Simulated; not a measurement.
# A low-energy model for TiO2 (1T sheet): bands, U and J, part 3 of 3

Wanted: the parameters of a Hubbard-Kanamori model for TiO2 (1T sheet).

Non-magnetic PBEsol, then constrained RPA, plane waves, PAW.

So far. Step 4 (Constrained RPA: Ti d, bands c1 to c5, 6×6×1 mesh …): On the Ti d shell, screening brings the on-site interaction from 15.9 eV down to U = 4.50 eV. Step 5 (Constrained RPA: Ti t2g + anion p, bands v6 to c3 …): On the Ti t2g shell, screening brings the on-site interaction from 18.2 eV down to U = 8.11 eV.

### 6. Constrained RPA: Ti d + anion p, bands v6 to c5, 6×6×1 mesh, medium accuracy

Level of this step: constrained RPA on PBEsol, plane waves, PAW.

The input, input.yaml:

```yaml
crystal:
  lattice:
    - [0.0, 2.09137649, 2.09137649]
    - [2.09137649, -2.09137649, 0.0]
    - [16.48760825, 16.48760825, -16.48760825]
  atoms:
    - { symbol: Ti, position: [0.0, 0.0, 0.3217853089] }
    - { symbol: O, position: [0.3333333333, 0.6666666667, 0.3554249947] }
    - { symbol: O, position: [0.6666666667, 0.3333333333, 0.2881456232] }
  periodic: [true, true, false]
kpoints:
  mp_grid: { grid: [12, 12, 1] }
hamiltonian:
  xc: pbesol
scf:
  occupations: { method: gaussian, width: 0.08 }
  n_extra_bands: 19
  max_iter: 150
  lower_state_search: "off"
output:
  crpa:
    kmesh: [6, 6, 1]
    target_bands: [v6, c5]
    projections: [{ species: Ti, l: d, shell: 3 }, { species: O, l: p, shell: 2 }]
  local_orbitals:
    kmesh: [12, 12, 1]
    orbitals: [{ species: Ti, l: d, shell: 3 }, { species: O, l: p, shell: 2 }]
    window: { bands: [v6, c5] }
    seedname: lo
```

Started as:

```sh
$ dft run input.yaml --threads 4 --pin off --max-ram 14745MiB --backend cpu --events-out ev --progress --plain --runs-dir out
```

Numbers of over 12 decimals in the logs are rounded to 6 here.

Log:

```text
[...]
Crystal: 3 atoms, lattice volume = 216.343 Å³
Basis set: ecut = 420 eV, 4151 PW (Γ)
Bands: 31, of which v1, the nominal top of the filled ones, is band 12 counted from 1 (11 counted from 0)
Symmetry: 12 space group operations
[...]
k-points: 19 of 144
[...]
SCF iter   1: F=—  HF=-3599.433098 eV  |F-HF|=—  |Δ(HF+E_count)|=         —  Δρ=7.34e-3  dr2=1.01e-1  ethr=1.77e-3  ⟨swp⟩=9.6  Hψ=3983  notcnv=0  defer=138
[...]
SCF iter   8: F=-3599.413443 eV  HF=-3599.413443 eV  |F-HF|=2.96e-8  |Δ(HF+E_count)|=   8.81e-7  Δρ=5.22e-6  dr2=4.08e-8  ethr=4.17e-10  ⟨swp⟩=20.3  Hψ=6150  notcnv=0
SCF 1 converged in 8 iterations: F = -3599.413443 eV  dr2 = 4.08e-8
[...]
cRPA screening: q 1/36
cRPA screening: q 2/36
cRPA screening: q 6/36 (q-point 3)
cRPA screening: q 10/36 (q-point 4)
cRPA screening: q 12/36 (q-point 8)
cRPA screening: q 14/36 (q-point 9)
cRPA screening: q 18/36 (q-point 10)
cRPA screening: q 22/36 (q-point 11)
cRPA screening: q 26/36 (q-point 12)
cRPA screening: q 28/36 (q-point 15)
cRPA screening: q 30/36 (q-point 16)
cRPA screening: q 34/36 (q-point 17)
cRPA screening: q 36/36 (q-point 22)
SCF converged after 8 iterations
Free energy (F): -3599.413443 eV
[...]
Internal energy: -3599.413443 eV  (E = F + TS)
E sigma→0 (E₀):  -3599.413443 eV
Fermi energy:    -6.967571 eV
[...]
--- Band table (eV; the first three rows and the last of 19) ---
  k-point 0: bands = [... 8 lower, -12.0771, -9.0471, -8.5112, -8.5112, -5.5685, -5.5685, -3.7654, -1.1840 (-1.1840°), ... 15 higher]
  k-point 1: bands = [... 8 lower, -12.0012, -8.9619, -8.8094, -8.6748, -5.4649, -5.3904, -3.7923, -1.4521 (-1.4521°), ... 15 higher]
  k-point 2: bands = [... 8 lower, -11.7503, -9.7255, -9.0285, -8.5540, -5.2923, -5.0083, -3.8844, -1.9168, ... 15 higher]
  k-point 18: bands = [... 8 lower, -11.1868, -9.8371, -9.8371, -9.4373, -5.3320, -4.2187, -4.2187, -1.7604, ... 15 higher]
  ° read free of the cell's end (the report's vacuum.weakly_bound_levels)
[...]
χ-basis size per q: N_G = 763..798
[...]
screened: U = 13.0762 eV, U' = 11.9301 eV, J = 0.5601 eV
      screened, to within: U = 3.8e-2 eV, U' = 3.8e-2 eV, J = 8.1e-4 eV
      bare: V = 19.1444 eV, V' = 17.7472 eV, J = 0.6829 eV
    Site 1, 2P, 3 of 3 p orbitals (Wannier functions 6, 7, 8; wannier90's mr 1, 2, 3):
      screened: U = 11.9765 eV, U' = 10.3878 eV, J = 0.8047 eV
      screened, to within: U = 4.6e-2 eV, U' = 4.6e-2 eV, J = 1.2e-3 eV
      bare: V = 20.2199 eV, V' = 18.2390 eV, J = 1.0005 eV
    Site 2, 2P, 3 of 3 p orbitals (Wannier functions 9, 10, 11; wannier90's mr 1, 2, 3):
      screened: U = 11.9765 eV, U' = 10.3878 eV, J = 0.8047 eV
      screened, to within: U = 4.6e-2 eV, U' = 4.6e-2 eV, J = 1.2e-3 eV
      bare: V = 20.2199 eV, V' = 18.2390 eV, J = 1.0005 eV
[...]
```

The job ended after 3.8 min (4 threads of Arm Neoverse V1, shared host; peak memory 1.6 GiB; 15 min of CPU time).

Numbers from this step:

```yaml
u: 13.08 eV
u_prime_inter_orbital: 11.93 eV
j: 0.5601 eV
bare_v: 19.14 eV
bare_j: 0.6829 eV
stated_bound_on_u: 0.03779 eV
u_over_bare_v: 0.6830
electrons_in_the_window: 12
head_of_the_constrained_inverse_dielectric_matrix: 0.9251
least_eigenvalue_of_the_projection_s_overlap: 0.7787
target_functions: 11
bands_in_the_sums: 34
r_m_s_miss_of_the_model_bands: 2.52e-4 eV
width_of_the_target_bands: 11.81 eV
weight_of_the_projected_orbitals_in_the_window: 0.9571
```

On the Ti d shell, screening brings the on-site interaction from 19.1 eV down to U = 13.08 eV.

Kanamori averages over each shell's functions. Crpa shells, by row:

```csv
site,element,shell,orbitals,U (eV),U' (eV),J (eV),bare V (eV),bare V' (eV),bare J (eV),bound on U (eV)
1,Ti,3D,5,13.08,11.93,0.5601,19.14,17.75,0.6829,0.03779
2,O,2P,3,11.98,10.39,0.8047,20.22,18.24,1.001,0.04575
3,O,2P,3,11.98,10.39,0.8047,20.22,18.24,1.001,0.04575
```

Density-density elements U_iijj, eV. U matrix, by row:

```csv
orbital,Ti1 dz2,Ti1 dxz,Ti1 dyz,Ti1 dx2-y2,Ti1 dxy,O2 pz,O2 px,O2 py,O3 pz,O3 px,O3 py
Ti1 dz2,13.61,12.22,12.22,12.18,11.78,5.122,5.445,5.111,5.794,5.38,5.38
Ti1 dxz,12.22,12.72,11.56,11.93,11.56,5.295,5.622,5.249,5.622,5.295,5.249
Ti1 dyz,12.22,11.56,12.72,11.93,11.56,5.025,5.308,5.025,5.622,5.249,5.295
Ti1 dx2-y2,12.18,11.93,11.93,13.61,12.37,5.287,5.678,5.298,5.328,5.029,5.029
Ti1 dxy,11.78,11.56,11.56,12.37,12.72,5.249,5.622,5.295,5.308,5.025,5.025
O2 pz,5.122,5.295,5.025,5.287,5.249,11.98,10.39,10.39,4.344,4.362,4.282
O2 px,5.445,5.622,5.308,5.678,5.622,10.39,11.98,10.39,4.362,4.344,4.282
O2 py,5.111,5.249,5.025,5.298,5.295,10.39,10.39,11.98,4.282,4.282,4.226
O3 pz,5.794,5.622,5.622,5.328,5.308,4.344,4.362,4.282,11.98,10.39,10.39
O3 px,5.38,5.295,5.249,5.029,5.025,4.362,4.344,4.282,10.39,11.98,10.39
O3 py,5.38,5.249,5.295,5.029,5.025,4.282,4.282,4.226,10.39,10.39,11.98
```

Exchange elements U_ijji, eV. J matrix, by row:

```csv
orbital,Ti1 dz2,Ti1 dxz,Ti1 dyz,Ti1 dx2-y2,Ti1 dxy,O2 pz,O2 px,O2 py,O3 pz,O3 px,O3 py
Ti1 dz2,-,0.453,0.453,0.717,0.675,0.022,0.038,0.018,0.115,0.061,0.061
Ti1 dxz,0.453,-,0.575,0.601,0.575,0.063,0.067,0.011,0.067,0.063,0.011
Ti1 dyz,0.453,0.575,-,0.601,0.575,0.007,0.014,0.007,0.067,0.011,0.063
Ti1 dx2-y2,0.717,0.601,0.601,-,0.378,0.045,0.089,0.05,0.012,0.006,0.006
Ti1 dxy,0.675,0.575,0.575,0.378,-,0.011,0.067,0.063,0.014,0.007,0.007
O2 pz,0.022,0.063,0.007,0.045,0.011,-,0.805,0.805,0.011,0.012,0.006
O2 px,0.038,0.067,0.014,0.089,0.067,0.805,-,0.805,0.012,0.011,0.006
O2 py,0.018,0.011,0.007,0.05,0.063,0.805,0.805,-,0.006,0.006,0.003
O3 pz,0.115,0.067,0.067,0.012,0.014,0.011,0.012,0.006,-,0.805,0.805
O3 px,0.061,0.063,0.011,0.006,0.007,0.012,0.011,0.006,0.805,-,0.805
O3 py,0.061,0.011,0.063,0.006,0.007,0.006,0.006,0.003,0.805,0.805,-
```

Projected local orbitals of the target window. Electronic bands along the path, in eV, zero at the Fermi level; v1 is the highest filled band, c1 the lowest empty one:

```csv
point,v4,v3,v2,v1,c1,c2,c3,c4
Γ,-5.11,-2.08,-1.54,-1.54,1.40,1.40,3.20,5.78
M,-3.99,-3.15,-2.58,-2.06,1.65,2.51,2.59,5.28
K,-4.22,-2.87,-2.87,-2.47,1.64,2.75,2.75,5.21
Γ,-5.11,-2.08,-1.54,-1.54,1.40,1.40,3.20,5.78
```

The same for Kohn-Sham, solved directly:

```csv
point,v4,v3,v2,v1,c1,c2,c3,c4
Γ,-5.11,-2.08,-1.54,-1.54,1.40,1.40,3.20,5.78
M,-3.99,-3.15,-2.58,-2.06,1.65,2.51,2.59,5.28
K,-4.22,-2.87,-2.87,-2.47,1.64,2.75,2.75,5.21
Γ,-5.11,-2.08,-1.54,-1.54,1.40,1.40,3.20,5.78
```

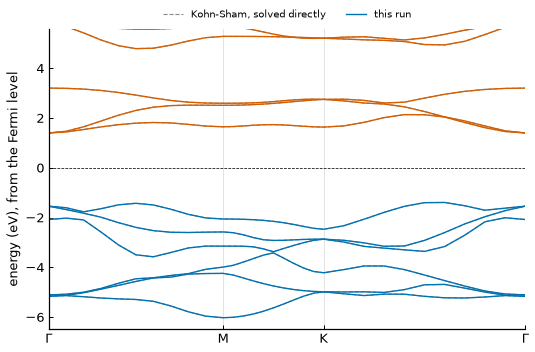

Electronic bands along the path; lines of filled and empty bands in two colours; dashed: Kohn-Sham, solved directly.

### 7. The windows together

Times are wall times on 4 threads of Arm Neoverse V1, shared host, good to a factor of about two.

```csv
target,bands,functions,width (eV),bare V (eV),U (eV),U′ (eV),J (eV),U/V,time
Ti t2g,c1–c3,3,1.80,15.71,4.45,3.60,0.41,0.28,45 s
Ti d,c1–c5,5,4.38,15.89,4.50,3.68,0.39,0.28,76 s
Ti t2g + anion p,v6–c3,9,9.23,18.18,8.11,6.99,0.56,0.45,2.8 min
Ti d + anion p,v6–c5,11,11.81,19.14,13.08,11.93,0.56,0.68,3.8 min
```

### 8. Summary of results

- Ti t2g: U 4.45 eV, U′ 3.60 eV, J 0.41 eV, bare V 15.7 eV
- Ti d: U 4.50 eV, U′ 3.68 eV, J 0.39 eV, bare V 15.9 eV
- Ti t2g + anion p: U 8.11 eV, U′ 6.99 eV, J 0.56 eV, bare V 18.2 eV
- Ti d + anion p: U 13.08 eV, U′ 11.93 eV, J 0.56 eV, bare V 19.1 eV
- method: constrained RPA on non-magnetic PBEsol, 6×6×1 mesh, static; search for lower states off

What this shows: For Ti t2g, screening cuts the on-site interaction from 15.71 eV to 4.45 eV (28 %), while J goes only from 0.55 eV to 0.41 eV: the monopole is screened far more than the multipoles. U − 2J differs from U′ by +0.02 eV, so the Kanamori relation holds well. U is 2.5 times the width of the target bands. With the window Ti d U becomes 4.50 eV and the bare V 15.89 eV, so U/V goes from 0.28 to 0.28; the change follows the shape of the functions more than the screening. With the window Ti t2g + anion p U becomes 8.11 eV and the bare V 18.18 eV, so U/V goes from 0.28 to 0.45. The window Ti t2g is empty, so it holds no transition to leave out and its U is the fully screened RPA value. The window Ti d is empty, so it holds no transition to leave out and its U is the fully screened RPA value. The parent state is non-magnetic and the interaction static (zero frequency); U depends on the window and the orbitals, so it belongs to this model alone. A window that holds the anion p bands defines a model with explicit ligands; its U belongs to that model and is not the U of DFT+U.

[Paths, hosts, dates, memory and timing lines, banners, echoed tables and standing remarks are left out of the program output.]

[Logs are printed without paths, hosts, clocks, repeated set-up lines and the standing remarks that a program may print on its own settings, such as how far it seeks lower states.]

[Runs of the session that timed out or met a known fault of the program may be left out.]

[Hosts, paths, dates, database ids (printed as entryN), source tags and the programs' standing remarks are cut or masked in the printed files.]
